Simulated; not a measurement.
System: BaCaS₂, space group P4/mmm (No. 123) (cell built by us, not taken from a database).

Starting cell:
```xyz
4
Lattice="4.3338 0.0000 0.0000 0.0000 4.3338 0.0000 0.0000 0.0000 6.1186" Properties=species:S:1:pos:R:3 pbc="T T T"
Ca    0.0000    0.0000    0.0000
S     0.0000    0.0000    3.0593
Ba    2.1669    2.1669    3.0593
S     2.1669    2.1669    0.0000
```

Computed with an electronic-structure code: Born effective charges by linear response at the zone centre, in units of the proton charge, Cartesian axes of the given cell; DFT, r2SCAN, plane waves, PAW. Level: r2SCAN, no spin polarisation.

```
            setting   value
periodic directions       3
         potentials     PAW
        wave cutoff  500 eV
             k mesh   6×6×4
```

What does the calculation give for the mean Born effective charge of each atom? The cases: Ca; S 1; Ba; S 2.

The largest in size is that of Ba, 2.54 e, and the charges add up to 0.00 e. The diagonal components of each atom differ by at most 0.08 e. The Born charge xx, in e, is 2.405 for Ca, −2.533 for S 1, 2.563 for Ba and −2.435 for S 2. The Born charge zz, in e, is 2.455 for Ca, −2.452 for S 1, 2.508 for Ba and −2.512 for S 2.

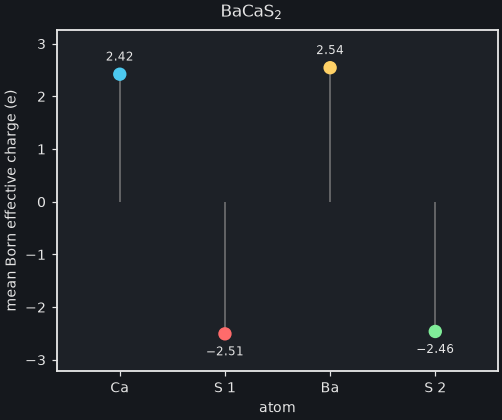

Cost: the run behind this (4 atoms in its input) took 1.9 min (wall time) on 2 threads of Arm Neoverse V1. Launch command: `dft run input.yaml --threads 2 --pin off --max-ram 2211MiB --backend cpu --events-out ev --progress --plain --runs-dir out`. The host was shared, so the time is rough. The program was a development build.
